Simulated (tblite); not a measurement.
# CH$_{8}$B$_{5}$N: saddle-point search

System: CH$_{8}$B$_{5}$N (nido-B5H9 (CN for H, site a on B)).
Method: GFN2-xTB saddle search (eigenvector following) and harmonic vibrations, gas phase (tblite 0.8.0).

The run did not end well.

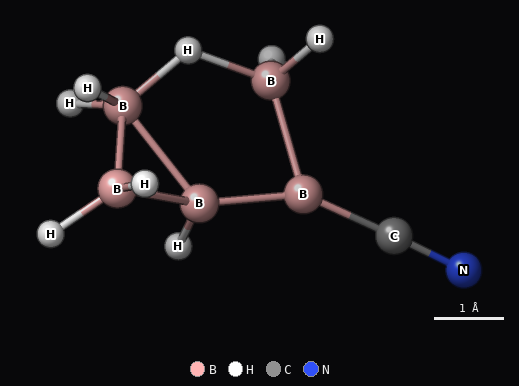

**Figure 1.** The starting structure (ball-and-stick view, seen at a tilt). Bond lengths as drawn: B–B 1.56 to 1.81 Å, B–C 1.49 Å, B–H 1.17 to 1.35 Å and C–N 1.15 Å.

The input
```
{"job": {"xc": "GFN2-xTB", "basis": "xTB", "kind": "saddle"}, "charge": 0, "multiplicity": 1}
B     -1.796605     0.495807    -0.680904
B      0.639706     0.283653     1.319100
B     -0.601508    -0.114591     0.467022
B     -0.465688    -0.529103    -1.286752
B      1.475363    -0.084317    -0.180220
H     -2.821818    -0.085088    -0.706707
C      1.289886     0.549228     2.632331
N      1.758802     0.770836     3.662895
H     -0.794417    -1.174741     0.996014
H     -0.598274    -1.664210    -1.560981
H      2.141673    -1.056333    -0.163773
H     -1.927187     1.652908    -0.745562
H      2.038772     0.933684    -0.401001
H      0.754200    -0.196601    -1.321592
H     -1.092906     0.218867    -2.029869
```

The first line tells a small driver script what to run in tblite; the rest is the geometry in Å.

Machine: 1 CPU thread, shared host.

Launch command:
```bash
OMP_NUM_THREADS=1 python <driver script> task.json out
```

What the program printed
```
step      E/eV     max force
  0    -412.79026   0.8765
  1    -412.87541   0.5893
  2    -412.88394   0.3966
  3    -412.86678   0.3507
  4    -412.86527   0.4095
  5    -412.87356   0.9855
  6    -412.87978   0.2586
  7    -412.88066   0.2180
  8    -412.86977   0.1878
  9    -412.85854   0.1180
 10    -412.84546   0.4620
 11    -412.85513   0.1206
 12    -412.84952   0.1237
 13    -412.84446   0.1224
 14    -412.83701   0.2213
 15    -412.84245   0.1240
 16    -412.83948   0.1240
 17    -412.83368   0.1236
 18    -412.82667   0.1291
 19    -412.82088   0.1623
 20    -412.81603   0.1266
 21    -412.79824   0.1828
 22    -412.77946   0.1344
 23    -412.75207   0.3809
 24    -412.77613   0.1374
 25    -412.77322   0.1408
 26    -412.76909   0.1456
 27    -412.76237   0.1588
 28    -412.75489   0.1515
 29    -412.74321   0.1980
 30    -412.73090   0.1582
 31    -412.71101   0.1633
 32    -412.69173   0.1573
 33    -412.66620   0.4101
 34    -412.68620   0.1907
 35    -412.68361   0.1624
 36    -412.66657   0.1730
 37    -412.65242   0.1751
 38    -412.63675   0.2306
 39    -412.62296   0.1937
 40    -412.59702   0.3537
 41    -412.61450   0.1960
 42    -412.60276   0.1983
 43    -412.59048   0.2021
 44    -412.57976   0.2051
 45    -412.56927   0.2095
 46    -412.55986   0.2155
 47    -412.54701   0.2200
 48    -412.53395   0.2249
 49    -412.52486   0.2276
 50    -412.51551   0.2334
 51    -412.50347   0.2439
 52    -412.48994   0.2484
 53    -412.47617   0.2564
 54    -412.46854   0.2608
 55    -412.46000   0.2682
 56    -412.45863   0.2755
 57    -412.45689   0.2773
 58    -412.45776   0.2756
 59    -412.47317   0.2779
 60    -412.48704   0.2760
 61    -412.52449   0.2732
 62    -412.57194   0.2681
 63    -412.62596   0.2607
 64    -412.68769   0.2442
 65    -412.72678   0.6122
 66    -412.70447   0.2339
 67    -412.72082   0.2231
 68    -412.72948   0.2042
 69    -412.71539   0.7916
 70    -412.72812   0.1964
lowest wavenumbers (cm-1): 95.5 122.5 151.8 203.7 245.9 271.3
```

Trajectory as extended XYZ (Å, eV, eV/Å), 12 frames, from step=0 to step=70
```
15
Properties=species:S:1:pos:R:3:forces:R:3 step=0 energy=-412.79026
B    -1.7966    0.4958   -0.6809   -0.0070   0.0090  -0.0100
B     0.6397    0.2837    1.3191   -0.6230   0.3300  -0.5110
B    -0.6015   -0.1146    0.4670    0.4500  -0.6150   0.4330
B    -0.4657   -0.5291   -1.2868    0.0160  -0.0070  -0.0090
B     1.4754   -0.0843   -0.1802   -0.0050  -0.0010   0.0140
H    -2.8218   -0.0851   -0.7067   -0.0080  -0.0130  -0.0030
C     1.2899    0.5492    2.6323   -0.0020   0.0020   0.0070
N     1.7588    0.7708    3.6629    0.0060  -0.0030  -0.0090
H    -0.7944   -1.1747    0.9960    0.0070  -0.0020   0.0120
H    -0.5983   -1.6642   -1.5610    0.0000  -0.0090  -0.0020
H     2.1417   -1.0563   -0.1638   -0.0040   0.0050  -0.0020
H    -1.9272    1.6529   -0.7456    0.1810   0.2990   0.0830
H     2.0388    0.9337   -0.4010   -0.0160  -0.0040  -0.0010
H     0.7542   -0.1966   -1.3216    0.0060   0.0110  -0.0090
H    -1.0929    0.2189   -2.0299   -0.0020  -0.0010   0.0080
15
Properties=species:S:1:pos:R:3:forces:R:3 step=6 energy=-412.87978
B    -1.8003    0.4403   -0.7047   -0.0090  -0.0050  -0.0060
B     0.5249    0.4154    1.2882   -0.0270  -0.0500  -0.0070
B    -0.6179   -0.2607    0.5051    0.0310  -0.0280   0.0020
B    -0.4018   -0.4737   -1.2691   -0.0590  -0.0200  -0.0350
B     1.3924   -0.1689   -0.1453    0.0300  -0.0030   0.0100
H    -2.7903   -0.1823   -0.8826    0.0510   0.1430   0.0650
C     1.3108    0.7194    2.5184    0.0770   0.0260   0.1800
N     1.9350    0.8724    3.4793   -0.1750   0.0450  -0.1850
H    -0.9126   -1.2635    1.0578    0.0170  -0.1020  -0.0350
H    -0.5106   -1.5647   -1.6919   -0.0230   0.0000  -0.0090
H     1.9630   -1.1993   -0.1014    0.0270   0.0630  -0.0080
H    -1.9641    1.5945   -0.5404    0.1090  -0.0040   0.0260
H     2.0997    0.7818   -0.2360   -0.0520   0.0250  -0.0190
H     0.8028   -0.0846   -1.3375    0.0080  -0.0480  -0.0180
H    -1.0309    0.3740   -1.9399   -0.0050  -0.0420   0.0390
15
Properties=species:S:1:pos:R:3:forces:R:3 step=12 energy=-412.84952
B    -1.8122    0.4264   -0.7258    0.0290   0.0330   0.0330
B     0.5224    0.4257    1.2937   -0.0040  -0.0370   0.0090
B    -0.6285   -0.2347    0.5125    0.0100  -0.0670  -0.0110
B    -0.3934   -0.4612   -1.2621   -0.0150  -0.0320  -0.0100
B     1.3868   -0.1692   -0.1371    0.0110   0.0040  -0.0090
H    -2.7852   -0.2131   -0.9153   -0.0130   0.0890   0.0590
C     1.3322    0.7053    2.5151   -0.0120   0.0210   0.0430
N     1.9839    0.8455    3.4578   -0.0990   0.0630  -0.0390
H    -0.9399   -1.2265    1.0787    0.0310  -0.0910  -0.0480
H    -0.4852   -1.5564   -1.6751   -0.0350  -0.0210  -0.0240
H     1.9423   -1.2066   -0.1030    0.0450   0.0380  -0.0020
H    -2.0055    1.5742   -0.5572    0.1130   0.0380   0.0270
H     2.1090    0.7717   -0.2082   -0.0490   0.0320  -0.0280
H     0.8063   -0.0546   -1.3344   -0.0070  -0.0520  -0.0060
H    -1.0329    0.3735   -1.9394   -0.0040  -0.0180   0.0050
15
Properties=species:S:1:pos:R:3:forces:R:3 step=19 energy=-412.82088
B    -1.8141    0.4317   -0.7522    0.0280   0.0340   0.0330
B     0.5245    0.4651    1.2922   -0.0010  -0.0420   0.0130
B    -0.6404   -0.1728    0.5146    0.0120  -0.0770  -0.0110
B    -0.3941   -0.4885   -1.2400   -0.0190  -0.0330  -0.0160
B     1.3772   -0.1127   -0.1487    0.0090   0.0000  -0.0090
H    -2.7966   -0.2065   -0.8918   -0.0110   0.0930   0.0540
C     1.3510    0.6279    2.5246    0.0030   0.0310   0.0660
N     2.0146    0.6478    3.4694   -0.1200   0.0920  -0.0590
H    -0.9481   -1.1440    1.1205    0.0360  -0.1040  -0.0520
H    -0.4601   -1.6132   -1.5717   -0.0390  -0.0100  -0.0390
H     1.9842   -1.1194   -0.0955    0.0430   0.0270  -0.0040
H    -1.9887    1.5930   -0.6787    0.1120   0.0280   0.0440
H     2.0457    0.8682   -0.2232   -0.0410   0.0240  -0.0310
H     0.7959   -0.0507   -1.3421   -0.0070  -0.0560  -0.0050
H    -1.0510    0.2741   -1.9773   -0.0050  -0.0070   0.0150
15
Properties=species:S:1:pos:R:3:forces:R:3 step=25 energy=-412.77322
B    -1.8304    0.4188   -0.7635    0.0290   0.0330   0.0320
B     0.5464    0.4903    1.2815   -0.0150  -0.0410   0.0090
B    -0.6408   -0.1195    0.5171    0.0120  -0.0890  -0.0090
B    -0.3867   -0.4716   -1.2328   -0.0200  -0.0350  -0.0180
B     1.3883   -0.1083   -0.1564    0.0080   0.0000  -0.0030
H    -2.7887   -0.2580   -0.8933   -0.0110   0.1070   0.0450
C     1.3616    0.6034    2.5263   -0.0100   0.0420   0.0480
N     2.0039    0.5766    3.4851   -0.0820   0.1020  -0.0270
H    -0.9567   -1.0703    1.1514    0.0390  -0.1240  -0.0540
H    -0.4411   -1.6054   -1.5315   -0.0400  -0.0240  -0.0560
H     1.9716   -1.1299   -0.1126    0.0360   0.0400   0.0040
H    -2.0496    1.5738   -0.7128    0.1250   0.0320   0.0520
H     2.0816    0.8563   -0.2265   -0.0570   0.0210  -0.0310
H     0.7967   -0.0195   -1.3466   -0.0060  -0.0610  -0.0010
H    -1.0562    0.2633   -1.9855   -0.0090  -0.0020   0.0100
15
Properties=species:S:1:pos:R:3:forces:R:3 step=31 energy=-412.71101
B    -1.8379    0.4121   -0.7907    0.0170   0.0430   0.0350
B     0.5348    0.5339    1.2840   -0.0090  -0.0560   0.0050
B    -0.6603   -0.0649    0.5241    0.0140  -0.0940  -0.0130
B    -0.3779   -0.4787   -1.2079   -0.0260  -0.0360  -0.0280
B     1.3746   -0.0751   -0.1494    0.0150   0.0010  -0.0080
H    -2.7853   -0.2829   -0.9123   -0.0030   0.1260   0.0500
C     1.3859    0.5541    2.5105   -0.0230   0.0370   0.0360
N     2.0671    0.4179    3.4321   -0.0800   0.1400   0.0260
H    -0.9893   -0.9923    1.1873    0.0490  -0.1350  -0.0570
H    -0.4190   -1.6250   -1.4577   -0.0410  -0.0200  -0.0650
H     1.9851   -1.0787   -0.0774    0.0320   0.0360  -0.0130
H    -2.0732    1.5660   -0.7911    0.1310   0.0170   0.0580
H     2.0394    0.9117   -0.2114   -0.0520   0.0050  -0.0380
H     0.8019   -0.0156   -1.3424   -0.0100  -0.0590  -0.0020
H    -1.0457    0.2173   -1.9979   -0.0160  -0.0030   0.0130
15
Properties=species:S:1:pos:R:3:forces:R:3 step=38 energy=-412.63675
B    -1.8560    0.3878   -0.8017    0.0300   0.0430   0.0330
B     0.5509    0.5637    1.2772   -0.0030  -0.0610   0.0250
B    -0.6635   -0.0083    0.5282    0.0160  -0.1140  -0.0110
B    -0.3661   -0.4494   -1.2056   -0.0250  -0.0460  -0.0220
B     1.3774   -0.0850   -0.1447    0.0050  -0.0010  -0.0120
H    -2.7603   -0.3596   -0.9356   -0.0330   0.1260   0.0480
C     1.4047    0.5429    2.5032    0.0250   0.0260   0.1060
N     2.0848    0.3668    3.4201   -0.1450   0.1690  -0.0600
H    -1.0154   -0.9059    1.2205    0.0570  -0.1590  -0.0670
H    -0.3986   -1.5983   -1.4455   -0.0450  -0.0200  -0.0620
H     1.9484   -1.1110   -0.0797    0.0480   0.0260  -0.0100
H    -2.1613    1.5240   -0.8023    0.1430   0.0540   0.0620
H     2.0826    0.8734   -0.1929   -0.0490   0.0280  -0.0390
H     0.8097    0.0208   -1.3401   -0.0130  -0.0640  -0.0070
H    -1.0373    0.2382   -2.0011   -0.0130  -0.0070   0.0160
15
Properties=species:S:1:pos:R:3:forces:R:3 step=44 energy=-412.57976
B    -1.8645    0.3754   -0.8111    0.0250   0.0450   0.0330
B     0.5642    0.5807    1.2674   -0.0240  -0.0590   0.0060
B    -0.6715    0.0334    0.5339    0.0200  -0.1200  -0.0120
B    -0.3583   -0.4373   -1.1948   -0.0250  -0.0450  -0.0260
B     1.3835   -0.0837   -0.1461    0.0010   0.0010  -0.0100
H    -2.7453   -0.4006   -0.9424   -0.0370   0.1400   0.0430
C     1.4160    0.5209    2.4928   -0.0490   0.0550   0.0120
N     2.0895    0.3040    3.4041   -0.0440   0.1550   0.0770
H    -1.0488   -0.8378    1.2459    0.0720  -0.1800  -0.0670
H    -0.3859   -1.5901   -1.4127   -0.0450  -0.0350  -0.0720
H     1.9516   -1.1117   -0.0869    0.0390   0.0310  -0.0060
H    -2.2056    1.5014   -0.8264    0.1530   0.0610   0.0650
H     2.0918    0.8741   -0.1821   -0.0520   0.0240  -0.0450
H     0.8148    0.0374   -1.3393   -0.0130  -0.0660  -0.0070
H    -1.0314    0.2341   -2.0024   -0.0200  -0.0060   0.0090
15
Properties=species:S:1:pos:R:3:forces:R:3 step=50 energy=-412.51551
B    -1.8767    0.3537   -0.8090    0.0310   0.0490   0.0260
B     0.5867    0.5992    1.2519   -0.0240  -0.0600   0.0240
B    -0.6714    0.0794    0.5361    0.0240  -0.1340  -0.0130
B    -0.3516   -0.4108   -1.2018   -0.0240  -0.0530  -0.0180
B     1.3990   -0.0945   -0.1450   -0.0090   0.0000  -0.0140
H    -2.7200   -0.4620   -0.9444   -0.0560   0.1420   0.0340
C     1.4206    0.5184    2.4890   -0.0080   0.0390   0.0690
N     2.0682    0.2746    3.4130   -0.0810   0.1820   0.0080
H    -1.0683   -0.7640    1.2705    0.0820  -0.2060  -0.0730
H    -0.3734   -1.5646   -1.4153   -0.0490  -0.0380  -0.0670
H     1.9278   -1.1432   -0.0985    0.0450   0.0280  -0.0020
H    -2.2744    1.4602   -0.8171    0.1590   0.0900   0.0610
H     2.1449    0.8333   -0.1853   -0.0610   0.0390  -0.0350
H     0.8188    0.0639   -1.3371   -0.0130  -0.0690  -0.0130
H    -1.0303    0.2565   -2.0069   -0.0160  -0.0080   0.0140
15
Properties=species:S:1:pos:R:3:forces:R:3 step=57 energy=-412.45689
B    -1.8823    0.3391   -0.8087    0.0260   0.0510   0.0170
B     0.6378    0.5435    1.2096   -0.0380  -0.0260   0.0380
B    -0.7008    0.1119    0.5651    0.0430  -0.1400  -0.0210
B    -0.3522   -0.3958   -1.1953   -0.0210  -0.0560  -0.0170
B     1.4712   -0.1079   -0.1610   -0.0350   0.0040  -0.0080
H    -2.7118   -0.4909   -0.9419   -0.0570   0.1430   0.0200
C     1.4170    0.4932    2.4840   -0.0020   0.0500   0.0740
N     1.9975    0.2762    3.4581   -0.0510   0.1660  -0.0110
H    -1.1833   -0.6756    1.3078    0.1310  -0.2320  -0.0770
H    -0.3694   -1.5546   -1.3795   -0.0500  -0.0400  -0.0740
H     2.0185   -1.1474   -0.1924   -0.0020   0.0310   0.0320
H    -2.3026    1.4376   -0.7977    0.1540   0.0960   0.0490
H     2.1932    0.8388   -0.2146   -0.0800   0.0270  -0.0210
H     0.8102    0.0753   -1.3275   -0.0080  -0.0700  -0.0170
H    -1.0429    0.2567   -2.0059   -0.0100  -0.0050   0.0160
15
Properties=species:S:1:pos:R:3:forces:R:3 step=63 energy=-412.62596
B    -1.8314    0.4150   -0.8137   -0.0370   0.0690   0.0330
B     0.6197    0.4529    1.2148   -0.0270   0.0100   0.0270
B    -0.7139   -0.0259    0.5814    0.0390  -0.1010  -0.0420
B    -0.3871   -0.5012   -1.1607   -0.0400  -0.0170  -0.0340
B     1.4820   -0.0582   -0.1939    0.0140   0.0020   0.0050
H    -2.7997   -0.2607   -0.9060    0.0560   0.1680   0.0420
C     1.3915    0.4729    2.4939   -0.0170   0.0610   0.0450
N     1.9599    0.3321    3.4883   -0.0170   0.1240   0.0130
H    -1.1949   -0.8655    1.2659    0.1770  -0.1730  -0.0820
H    -0.4293   -1.6634   -1.3186   -0.0410  -0.0210  -0.0950
H     2.2089   -0.9876   -0.2384   -0.1220   0.0830   0.0640
H    -2.0358    1.5784   -0.8287    0.1290  -0.0620   0.0300
H     2.0135    1.0136   -0.2628   -0.1060  -0.1020  -0.0110
H     0.7834   -0.0473   -1.3286    0.0050  -0.0480  -0.0070
H    -1.0670    0.1446   -1.9930   -0.0120   0.0080   0.0090
15
Properties=species:S:1:pos:R:3:forces:R:3 step=70 energy=-412.72812
B    -1.8202    0.4303   -0.7987    0.0240   0.0350   0.0390
B     0.5617    0.4764    1.2636   -0.0210  -0.0140   0.0250
B    -0.6843   -0.0874    0.5482    0.0420  -0.0880  -0.0210
B    -0.3885   -0.5079   -1.1844   -0.0190  -0.0360  -0.0370
B     1.3985   -0.0800   -0.1684    0.0110   0.0160  -0.0090
H    -2.8011   -0.2170   -0.9147    0.0020   0.1100   0.0610
C     1.3969    0.5305    2.5007   -0.0080   0.0400   0.1090
N     2.0487    0.4401    3.4495   -0.0960   0.1220  -0.0520
H    -1.0868   -0.9884    1.2057    0.1180  -0.1420  -0.0670
H    -0.4350   -1.6586   -1.4116   -0.0460  -0.0200  -0.0810
H     2.0941   -1.0309   -0.1468   -0.0440   0.0450   0.0280
H    -1.9949    1.5942   -0.8016    0.1120   0.0280   0.0450
H     1.9718    0.9682   -0.2111   -0.0560  -0.0440  -0.0460
H     0.7905   -0.0474   -1.3386   -0.0010  -0.0590   0.0020
H    -1.0514    0.1778   -1.9918   -0.0190   0.0060   0.0040
```

Outcome

```json
{"quantity": "outcome", "value": "not converged"}
{"quantity": "total energy", "value": "−412.7281 eV"}
{"quantity": "point group", "value": "C1"}
{"quantity": "wall time", "value": "12 s"}
{"quantity": "peak memory", "value": "0.19 GiB"}
```

Diagnosis

The run did not converge. At least one of its steps failed, so the values that rest on that step are not results.

Hardware: one thread of Arm Neoverse N1. The machine was shared with other jobs.
